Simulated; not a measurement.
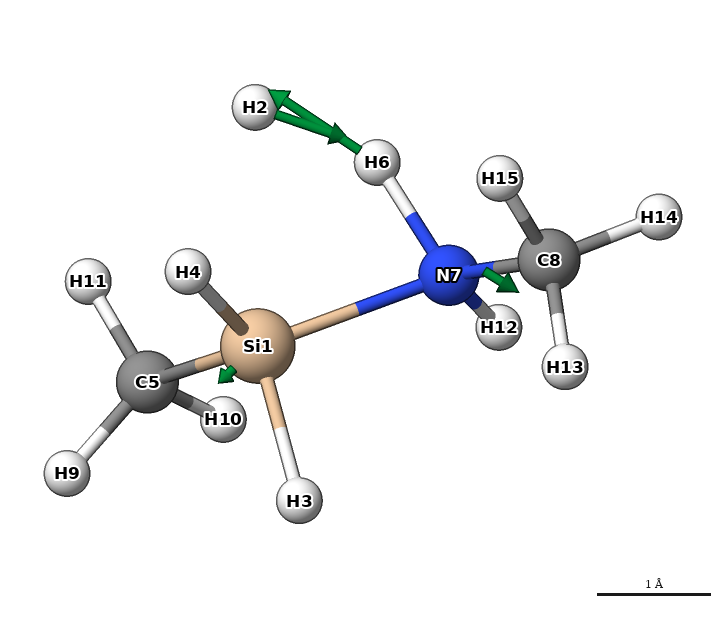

Arrows show the forces on the atoms, 0.8 Å of arrow for 1 eV/Å; forces under a tenth of the largest aren't drawn. Level of theory: PBE0-D4/def2-SVP.

Question: On which atom is the force largest, and how large is it?

Answer: On H6: 1.24 eV/Å.

Question: Which bond do the forces act along most?

Answer: H6–N7, now 1.233 Å: the forces push its atoms apart, so a first step downhill lengthens it.

Timing: the PBE0-D4/def2-SVP run behind this (15 atoms in its input) took 3.3 min of wall time on 8 threads of Intel Xeon at 2.5 GHz. The host was shared with other jobs. The program was a development build.
